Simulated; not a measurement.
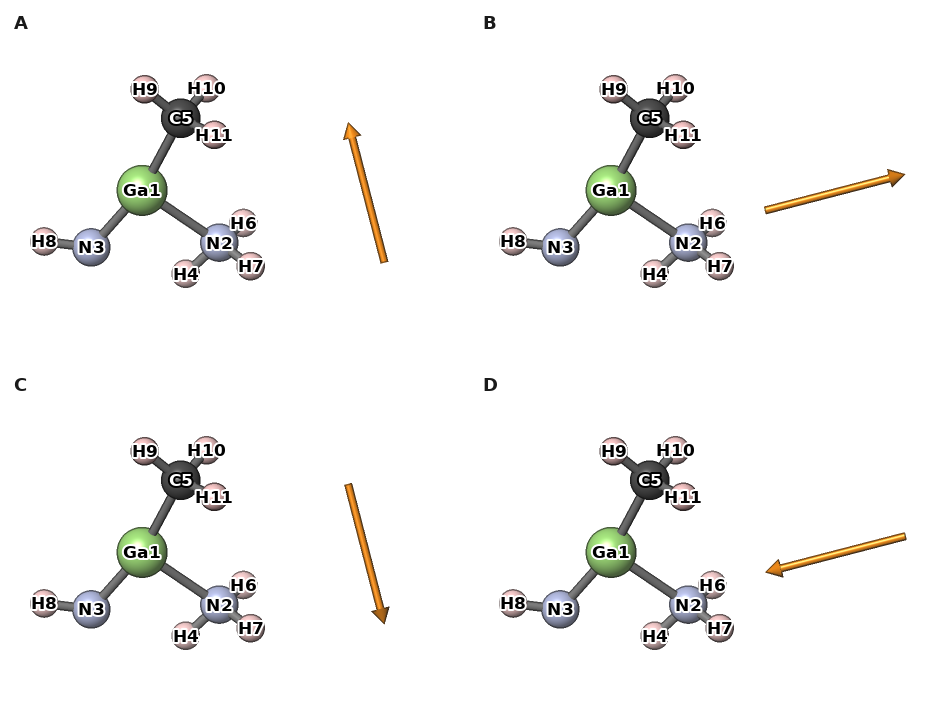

The same molecule four times, each with an arrow. The computed structure is the end point of a PBE0-D4/def2-TZVP optimisation. Properties computed with RKS PBE0-D4/def2-TZVP.

### Which arrow points along the dipole moment, from the negative to the positive end?

B. The dipole moment is 4.64 D; it points from the side of H8 to the side of H6, H7, H10, H11 (the outermost atoms at the two ends).

A run of the PBE0-D4/def2-TZVP vibrational analysis behind this (11 atoms in its input) took 1.9 min on 4 threads of Arm Neoverse V2. The host was shared with other jobs. The program was a development build.
